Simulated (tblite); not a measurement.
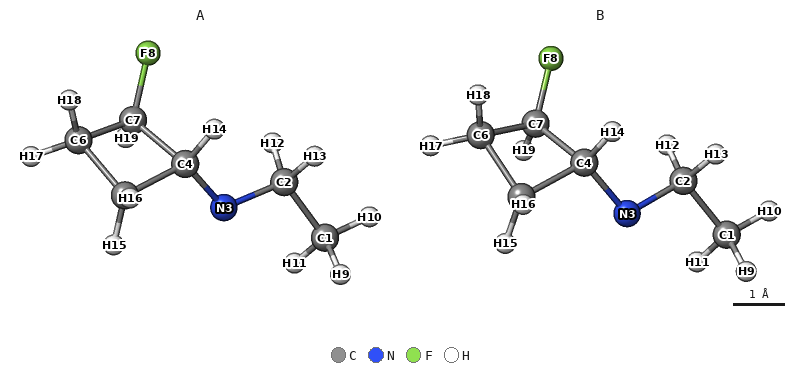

Two geometries of C₆H₁₁FN (multiplicity 2), drawn at one scale. One is the start of a relaxation, the other its converged end. Style: ball-and-stick. Shown at a tilt.

Level of theory: tblite, GFN2-xTB geometry optimisation, gas phase. 

Which geometry has the lower energy?

Answer. Structure A is the relaxed one. The atom that moves furthest after the best rigid fit is an H atom (0.26 Å). By element the largest moves are H 0.26 Å, F 0.26 Å, N 0.20 Å, C 0.12 Å. Near-neighbour distances that change, for instance: C–N 1.491 → 1.387 Å, C–N 1.459 → 1.408 Å, C–C 1.555 → 1.525 Å, C–H 1.084 → 1.107 Å. Among the angles between lasting bonds that change: C–C–H 115.2° → 107.0°, C–N–C 110.4° → 117.1°, N–C–C 110.4° → 116.2°. After 58 geometry steps the energy has fallen by 9.03 kcal/mol.

The GFN2-xTB geometry optimisation behind this (19 atoms in its input) needed 0.97 s on one thread of Intel Xeon at 2.5 GHz, with a peak memory of 0.18 GiB. The host was shared with other jobs, which can slow a run.
